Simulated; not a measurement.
**LiCl: a response run at many settings**

This session takes LiCl and sets out to test how the response depends on the settings, sound and unsound.

Program: an electronic-structure code. Level of theory: DFT PBE, scalar-relativistic, plane waves, PAW. These are calculated values, not measurements.

**1. Starting point**

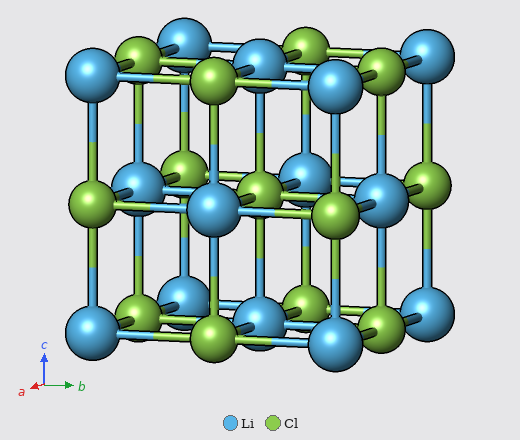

Start, viewed slightly off an axis; lithium blue, chlorine green. Atoms on the faces are drawn again on the opposite ones. The cell drawn here is the conventional one.

Coordinates:

```xyz
2
Lattice="0.0000 2.5700 2.5700 2.5700 0.0000 2.5700 2.5700 2.5700 0.0000" Properties=species:S:1:pos:R:3 pbc="T T T"
Li    0.0000    0.0000    0.0000
Cl    2.5700    2.5700    2.5700
```

The cell was made up by rule, so the compound may not exist in this form.

The cell is the ideal cubic rocksalt prototype; whether it is the stable structure of this composition wasn't checked.

**2. The reference run: phonons at Γ**

Input file input.yaml:

```yaml
crystal:
  lattice:
    - [0.0, 2.57, 2.57]
    - [2.57, 0.0, 2.57]
    - [2.57, 2.57, 0.0]
  atoms:
    - { symbol: Li, position: [0.0, 0.0, 0.0] }
    - { symbol: Cl, position: [0.5, 0.5, 0.5] }
basis:
  ecutwfc: 420
kpoints:
  mp_grid: { grid: [8, 8, 8] }
hamiltonian:
  xc: pbe
scf:
  occupations: { method: fixed }
output:
  eigenvalues: true
phonons:
  method: dfpt
  dielectric: true
  rigid_motions: translations
```

Launch:

```console
$ dft run input.yaml --threads 1 --pin off --max-ram 1228MiB --backend cpu --events-out ev --progress --plain --runs-dir out
```

The program printed, cut to the lines that bear on the results:

```text
Warning: RAYON_NUM_THREADS=1 ignored (pool sized by the plan → 1); use --threads N
[...]
Pseudopotentials: kind: paw
Pseudopotential: Li, paw, valence charge 3, recommended cutoff 420 eV (normal), Li.paw
Pseudopotential: Cl, paw, valence charge 7, recommended cutoff 420 eV (normal), Cl.paw
Functional definition: PBE
[...]
Crystal: 2 atoms, lattice volume = 33.949 Å³
Basis set: ecut = 420 eV, 645 PW (Γ), exchange–correlation on 50×50×50 points (8 copies of the dense FFT grid, shifted against one another)
Bands: 9, of which v1, the nominal top of the filled ones, is band 5 counted from 1 (4 counted from 0)
Symmetry: 48 space group operations
k-points: 59 of 512 (irreducible under 8 space group operations, time reversal used)
[...]
SCF iter   1: F=—  HF=-1287.833877 eV  |F-HF|=—  |Δ(HF+E_count)|=         —  Δρ=2.05e-4  dr2=1.25e-5  ethr=1.77e-3  ⟨swp⟩=5.2  Hψ=3338  notcnv=0  defer=89
[...]
SCF iter   6: F=-1287.833771 eV  HF=-1287.833771 eV  |F-HF|=4.21e-11  |Δ(HF+E_count)|=   1.50e-9  Δρ=3.54e-7  dr2=6.41e-11  ethr=1.00e-12  ⟨swp⟩=6.7  Hψ=3355  notcnv=0
[...]
DFPT response loops at Γ: preconditioner auto → none (the input reference at scf.mixing.eps_inf says where Resta's filter doesn't serve); β = 0.50; Broyden in place of MSR1
SCF converged after 6 iterations
Free energy (F): -1287.833771 eV
[...]
E sigma→0 (E₀):  -1287.833771 eV
Fermi energy:    1.652276 eV
[...]
--- Band table (eV; the first three rows and the last of 59) ---
[...]
        0.000000     0.000000     2.952060
  ε⁰ (static dielectric tensor: ions relaxed, cell fixed):
       14.934499    -0.000000     0.000000
        0.000000    14.934499    -0.000000
        0.000000    -0.000000    14.934499
  ε⁰ − ε∞ (ionic part):
       11.982439     0.000000     0.000000
        0.000000    11.982439    -0.000000
        0.000000    -0.000000    11.982439
  softest optical mode at Γ: 171.28 cm⁻¹; the repairs (sum rule, projections) moved no ω² at Γ by more than (2.22 cm⁻¹)²
  Born effective charges Z* (e; rows j = field, columns β = displacement):
    site 0:
         1.18644    0.00000    0.00000
        -0.00000    1.18644    0.00000
         0.00000   -0.00000    1.18644
    site 1:
        -1.18644   -0.00000   -0.00000
         0.00000   -1.18644   -0.00000
         0.00000    0.00000   -1.18644
  Z* charge neutrality: 1.392e-5 e pre-enforcement
  k-mesh period / interband length: 29.1 Å / 1.26 Å = 23.04 at k = (0.0000, 0.0000, -0.5000), direct gap 6.991 eV — 14 or more, which is no proof of convergence
  optical modes at Γ without the LO–TO term, one row a degenerate level:
      ω (cm⁻¹)  modes    IR ((D/Å)²/amu)
        171.28      3            16.7866
  optical modes at Γ + LO–TO along q̂ = [1.0000, 0.0000, 0.0000]:
      ω (cm⁻¹)  modes    IR ((D/Å)²/amu)
        171.28      2            11.1911
        385.25      1             5.5955
  optical modes at Γ + LO–TO along q̂ = [0.0000, 1.0000, 0.0000]:
      ω (cm⁻¹)  modes    IR ((D/Å)²/amu)
        171.28      2            11.1911
        385.25      1             5.5955
  optical modes at Γ + LO–TO along q̂ = [0.0000, 0.0000, 1.0000]:
      ω (cm⁻¹)  modes    IR ((D/Å)²/amu)
        171.28      2            11.1911
        385.25      1             5.5955
```

Wall time 14 s (1 thread of Arm Neoverse N1, shared host); peak memory 0.35 GiB.

The optical modes at Γ, the three translations left out and without the macroscopic field of LO modes (i: imaginary):

| cm⁻¹ | THz | modes | IR intensity ((D/Å)²/amu) |
| --- | --- | --- | --- |
| 171 | 5.13 | 3 | 16.79 |

Diagonal Born charges in e, distinct sites:

| atom | Z*xx | Z*yy | Z*zz | mean |
| --- | --- | --- | --- | --- |
| Li1 | 1.19 | 1.19 | 1.19 | 1.19 |
| Cl2 | -1.19 | -1.19 | -1.19 | -1.19 |

Each polar mode adds Δε = (4.92064×10⁷/V)·S/ν² along x (S its oscillator strength in e²/amu, ν in cm⁻¹, V = 33.95 Å³):

| ν (cm⁻¹) | S_xx | Δε |
| --- | --- | --- |
| 171.3 | 0.2425 | 11.98 |

The sum is 11.98; with ε∞,xx = 2.95 that makes 14.94, and the run's static tensor has 14.93.

For a wave vector along x the longitudinal modes lie at 385 cm⁻¹. The Lyddane–Sachs–Teller product Π(ν_LO/ν_TO)² = 5.06 matches ε0/ε∞ = 5.06.

**3. Trial: Raman tensors without the field response**

Edit input.yaml of step 2 so:

```diff
@@ -16,2 +16,3 @@
   occupations: { method: fixed }
+  max_iter: 60
 output:
@@ -20,3 +21,3 @@
   method: dfpt
-  dielectric: true
-  rigid_motions: translations
+  dielectric: false
+  raman: true
```

Launch:

```console
$ dft run input.yaml --threads 1 --pin off --max-ram 1228MiB --backend cpu --events-out ev --progress --plain --runs-dir out
```

The program printed:

```text
Error: invalid value for `phonons.raman`: set without dielectric: true under method: dfpt — Raman tensors are formed of the response to a field; remove raman, or set dielectric: true
```

It took 0.02 s on 1 thread of Arm Neoverse N1, shared host; peak memory 0.05 GiB.

The input was turned down before any cycle.

**4. The same with at most 2 SCF cycles**

Edit input.yaml of step 3 so:

```diff
@@ -16,3 +16,3 @@
   occupations: { method: fixed }
-  max_iter: 60
+  max_iter: 2
 output:
@@ -21,3 +21,3 @@
   method: dfpt
-  dielectric: false
-  raman: true
+  dielectric: true
+  rigid_motions: translations
```

Launch:

```console
$ dft run input.yaml --threads 1 --pin off --max-ram 1228MiB --backend cpu --events-out ev --progress --plain --runs-dir out
```

The program printed:

```text
Warning: RAYON_NUM_THREADS=1 ignored (pool sized by the plan → 1); use --threads N
Engine: dft, aarch64-unknown-linux-gnu
Pseudopotentials: kind: paw
Pseudopotential: Li, paw, valence charge 3, recommended cutoff 420 eV (normal), Li.paw
Pseudopotential: Cl, paw, valence charge 7, recommended cutoff 420 eV (normal), Cl.paw
Functional definition: PBE
  parameter kappa = 0.804
  parameter beta = 0.06672455060314922
  exchange = pbe_x(kappa = kappa, mu = beta*pi^2/3)
  correlation = pbe_c(beta = beta)
Crystal: 2 atoms, lattice volume = 33.949 Å³
Basis set: ecut = 420 eV, 645 PW (Γ), exchange–correlation on 50×50×50 points (8 copies of the dense FFT grid, shifted against one another)
Bands: 9, of which v1, the nominal top of the filled ones, is band 5 counted from 1 (4 counted from 0)
Symmetry: 48 space group operations
k-points: 59 of 512 (irreducible under 8 space group operations, time reversal used)
Non-local potential: Li, projectors of the file, l = 0: 3, l = 1: 2, l = 2: 1
Non-local potential: Cl, projectors of the file, l = 0: 2, l = 1: 2, l = 2: 2
PAW form: soft (Blöchl's): semilocal exchange-correlation on the pseudo side does not see the compensation charge
PAW one-centre angular grid: Li, 110 points (default); XC on 64 Gauss nodes
PAW one-centre angular grid: Cl, 110 points (default); XC on 64 Gauss nodes
Initial density: superposition of atomic densities (neutral atoms: chi_scale 0, normalization atom), corrected by the library's trained network
Initial wavefunctions: pseudopotential atomic-orbital guess
Functional: x = pbe(κ = 0.804, μ = 0.2195149727645171), c = pbe(β = 0.06672455060314922)
SCF iter   1: F=—  HF=-1287.833873 eV  |F-HF|=—  |Δ(HF+E_count)|=         —  Δρ=2.17e-4  dr2=1.68e-5  ethr=1.77e-3  ⟨swp⟩=4.9  Hψ=6703  notcnv=0
preconditioner: auto → none  [insulator: Δε(μ)=6.297 eV  Ē_g=14.091 eV  n_scr=8 (ndim 8)  ℏωp=18.0 eV  f_vac=0.000  ε∞_Penn≈2.6]
SCF iter   2: F=—  HF=-1287.833787 eV  |F-HF|=—  |Δ(HF+E_count)|=   8.61e-5  Δρ=1.14e-4  dr2=3.63e-6  ethr=1.68e-7  ⟨swp⟩=1.5  Hψ=1972  notcnv=0
Error: did not converge after 2 iterations: dr2 = 3.63e-6 (threshold 1.00e-10), under the density mixer `msr1`, which `scf.mixing.algorithm: auto` chose by the deck's other keys (type `scf.mixing.algorithm: msr1` to keep it); at k-index 0, counted from 0 in this SCF's own list of k-points, the highest band that the last eigensolve's fill by count filled, 1.653500 eV, and the lowest that it left empty, 7.949456 eV, lay 6.296e0 eV apart, the closest at any k-point: where those lie closer than the levels still move from one iteration to the next, and no symmetry of the run holds them equal, such a fill need not settle, and opposed starting moments at zero total moment, or else a narrow smearing, may settle it (`scf.occupations.method`, Limitations, in the input reference); raise `scf.max_iter`, which need not help a stalled SCF, or adjust the mixing (`scf.mixing`) or, under a smearing, its width (`scf.occupations.width`, in either direction: another width is another result); this SCF holds its density and magnetisation to the symmetry operations that it keeps, and cannot end on a state that breaks one of them: if the state sought breaks one, re-run with `crystal.symmetry.detect: false`, without `crystal.symmetry.time_reversal: true`, on a non-collinear deck whose state breaks time reversal, with `crystal.symmetry.time_reversal: false` beside it (there exact exchange or a DFT+U term alone can polarise the run; a magnetic state wants starting moments), where the deck allows it (that run may end on another state, and need not converge either); this run sums exchange and correlation on more points than the dense box has (`basis.xc_grid`), where a deck that converges on the dense box may not converge: try another level (where the key is left out runs that use forces, runs that use the stress, dielectric runs by a finite field, finite-displacement phonons, runs of phonons.displacement_patterns under a GGA or a meta-GGA, phonons by method: dfpt, dielectric runs by the response, runs on support functions, runs on PAW files under a meta-GGA or a hybrid on one, runs at kind: all_electron or under a hybrid on a GGA, runs under a text's formulas of a gradient, and runs on PAW files that evaluate rPW86 or Becke's exchange or LYP's correlation can take a finer level, which can go by the root key accuracy; a number is taken as typed), or, where it is served, `1`, the dense box, on which forces and the stress change with where the atoms sit on the grid; a lower level also moves a field's Born charges, by the response (dielectric, § Limitations, in the input reference) or by a finite field; under a meta-GGA, try another mixer (`scf.mixing.algorithm: anderson` or `broyden`); mind that the stability of the state on which such a run converges can go unchecked at the default of `scf.lower_state_search`; see `basis.xc_grid`, Limitations; the deck sets no `scf.convergence.dr2_threshold`, so that threshold comes from the default of a run that solves the response to a homogeneous field (`dielectric:`, `phonons.dielectric: true` or `phonons.dynamical_quadrupoles: true`), which is tighter than a plain SCF's — the other mixer that `auto` picks from is left to try (`scf.mixing.algorithm: broyden`); it can need more iterations, either can converge an SCF that the other leaves open, and the two can end on different states; the input reference at `scf.mixing.algorithm` says more, and from which start to try it
```

Wall time 1.4 s (1 thread of Arm Neoverse N1, shared host); peak memory 0.25 GiB.

The run did not end at a result.

**5. The same with occupations gaussian, width 0.3 eV**

Edit input.yaml of step 4 so:

```diff
@@ -15,4 +15,3 @@
 scf:
-  occupations: { method: fixed }
-  max_iter: 2
+  occupations: { method: gaussian, width: 0.3 }
 output:
```

Launch:

```console
$ dft run input.yaml --threads 1 --pin off --max-ram 1228MiB --backend cpu --events-out ev --progress --plain --runs-dir out
```

The program printed, cut to the lines that bear on the results:

```text
Warning: RAYON_NUM_THREADS=1 ignored (pool sized by the plan → 1); use --threads N
[...]
Pseudopotentials: kind: paw
Pseudopotential: Li, paw, valence charge 3, recommended cutoff 420 eV (normal), Li.paw
Pseudopotential: Cl, paw, valence charge 7, recommended cutoff 420 eV (normal), Cl.paw
Functional definition: PBE
[...]
Crystal: 2 atoms, lattice volume = 33.949 Å³
Basis set: ecut = 420 eV, 645 PW (Γ), exchange–correlation on 50×50×50 points (8 copies of the dense FFT grid, shifted against one another)
Bands: 9, of which v1, the nominal top of the filled ones, is band 5 counted from 1 (4 counted from 0)
Symmetry: 48 space group operations
k-points: 59 of 512 (irreducible under 8 space group operations, time reversal used)
[...]
SCF iter   1: F=—  HF=-1287.833825 eV  |F-HF|=—  |Δ(HF+E_count)|=         —  Δρ=3.23e-4  dr2=4.06e-5  ethr=1.77e-3  ⟨swp⟩=6.2  Hψ=3336  notcnv=0
[...]
        -0.00000    1.18644    0.00000
         0.00000   -0.00000    1.18644
    site 1:
        -1.18644   -0.00000   -0.00000
         0.00000   -1.18644   -0.00000
         0.00000    0.00000   -1.18644
  Z* charge neutrality: 1.351e-5 e pre-enforcement
  k-mesh period / interband length: 29.1 Å / 1.26 Å = 23.04 at k = (0.0000, 0.0000, -0.5000), direct gap 6.991 eV — 14 or more, which is no proof of convergence
  optical modes at Γ without the LO–TO term, one row a degenerate level:
      ω (cm⁻¹)  modes    IR ((D/Å)²/amu)
        171.28      3            16.7866
  optical modes at Γ + LO–TO along q̂ = [1.0000, 0.0000, 0.0000]:
      ω (cm⁻¹)  modes    IR ((D/Å)²/amu)
        171.28      2            11.1911
        385.25      1             5.5955
  optical modes at Γ + LO–TO along q̂ = [0.0000, 1.0000, 0.0000]:
      ω (cm⁻¹)  modes    IR ((D/Å)²/amu)
        171.28      2            11.1911
        385.25      1             5.5955
  optical modes at Γ + LO–TO along q̂ = [0.0000, 0.0000, 1.0000]:
      ω (cm⁻¹)  modes    IR ((D/Å)²/amu)
        171.28      2            11.1911
        385.25      1             5.5955
```

Wall time 14 s (1 thread of Arm Neoverse N1, shared host); peak memory 0.35 GiB.

**6. The same with collinear spin with fixed occupations**

Input file input.yaml:

```yaml
crystal:
  lattice:
    - [0.0, 2.57, 2.57]
    - [2.57, 0.0, 2.57]
    - [2.57, 2.57, 0.0]
  atoms:
    - { symbol: Li, position: [0.0, 0.0, 0.0], spin: 1.0 }
    - { symbol: Cl, position: [0.5, 0.5, 0.5] }
basis:
  ecutwfc: 420
kpoints:
  mp_grid: { grid: [8, 8, 8] }
hamiltonian:
  xc: pbe
scf:
  occupations: { method: fixed }
  max_iter: 60
output:
  eigenvalues: true
  populations: true
magnetization:
  spin_polarized: true
phonons:
  method: dfpt
  dielectric: true
  rigid_motions: translations
```

Launch:

```console
$ dft run input.yaml --threads 1 --pin off --max-ram 1228MiB --backend cpu --events-out ev --progress --plain --runs-dir out
```

The program printed:

```text
Error: inconsistent input (scf.occupations.method, magnetization): a σ = 0 step fill (method: fixed, or a smearing width below the step floor) with no hard lock on the total moment puts the same N_el/2 bands in each spin channel, which gives a total moment of zero, but the starting moments sum to +1.0000 μB; make the starting moments (crystal.atoms[].spin / magnetization.per_species / magnetization.initial_magnetization) sum to zero, or set magnetization.spin_locking.lock_magnetization: hard with an even integer magnetization.initial_magnetization, or use a smearing method with a finite width, such as fermi_dirac
```

It took 0.06 s on 1 thread of Arm Neoverse N1, shared host; peak memory 0.07 GiB.

The program refused the input.

**7. Trial: XC grid level 3**

Input file input.yaml:

```yaml
crystal:
  lattice:
    - [0.0, 2.57, 2.57]
    - [2.57, 0.0, 2.57]
    - [2.57, 2.57, 0.0]
  atoms:
    - { symbol: Li, position: [0.0, 0.0, 0.0] }
    - { symbol: Cl, position: [0.5, 0.5, 0.5] }
basis:
  ecutwfc: 420
  xc_grid: 3
kpoints:
  mp_grid: { grid: [8, 8, 8] }
hamiltonian:
  xc: pbe
scf:
  occupations: { method: fixed }
output:
  eigenvalues: true
phonons:
  method: dfpt
  dielectric: true
  rigid_motions: translations
```

Launch:

```console
$ dft run input.yaml --threads 1 --pin off --max-ram 1228MiB --backend cpu --events-out ev --progress --plain --runs-dir out
```

The program printed, cut to the lines that bear on the results:

```text
Warning: RAYON_NUM_THREADS=1 ignored (pool sized by the plan → 1); use --threads N
[...]
Pseudopotentials: kind: paw
Pseudopotential: Li, paw, valence charge 3, recommended cutoff 420 eV (normal), Li.paw
Pseudopotential: Cl, paw, valence charge 7, recommended cutoff 420 eV (normal), Cl.paw
Functional definition: PBE
[...]
Crystal: 2 atoms, lattice volume = 33.949 Å³
Basis set: ecut = 420 eV, 645 PW (Γ), exchange–correlation on 75×75×75 points (27 copies of the dense FFT grid, shifted against one another)
Bands: 9, of which v1, the nominal top of the filled ones, is band 5 counted from 1 (4 counted from 0)
Symmetry: 48 space group operations
k-points: 59 of 512 (irreducible under 8 space group operations, time reversal used)
[...]
SCF iter   1: F=—  HF=-1287.833877 eV  |F-HF|=—  |Δ(HF+E_count)|=         —  Δρ=2.05e-4  dr2=1.25e-5  ethr=1.77e-3  ⟨swp⟩=5.2  Hψ=3338  notcnv=0  defer=89
[...]
        -0.00000    1.18644    0.00000
         0.00000    0.00000    1.18644
    site 1:
        -1.18644   -0.00000   -0.00000
         0.00000   -1.18644   -0.00000
         0.00000   -0.00000   -1.18644
  Z* charge neutrality: 1.155e-5 e pre-enforcement
  k-mesh period / interband length: 29.1 Å / 1.26 Å = 23.04 at k = (0.0000, 0.0000, -0.5000), direct gap 6.991 eV — 14 or more, which is no proof of convergence
  optical modes at Γ without the LO–TO term, one row a degenerate level:
      ω (cm⁻¹)  modes    IR ((D/Å)²/amu)
        171.29      3            16.7866
  optical modes at Γ + LO–TO along q̂ = [1.0000, 0.0000, 0.0000]:
      ω (cm⁻¹)  modes    IR ((D/Å)²/amu)
        171.29      2            11.1911
        385.26      1             5.5955
  optical modes at Γ + LO–TO along q̂ = [0.0000, 1.0000, 0.0000]:
      ω (cm⁻¹)  modes    IR ((D/Å)²/amu)
        171.29      2            11.1911
        385.26      1             5.5955
  optical modes at Γ + LO–TO along q̂ = [0.0000, 0.0000, 1.0000]:
      ω (cm⁻¹)  modes    IR ((D/Å)²/amu)
        171.29      2            11.1911
        385.26      1             5.5955
```

It took 14 s on 1 thread of Arm Neoverse N1, shared host; peak memory 0.38 GiB.

(Part 1 of 2 ends here.)
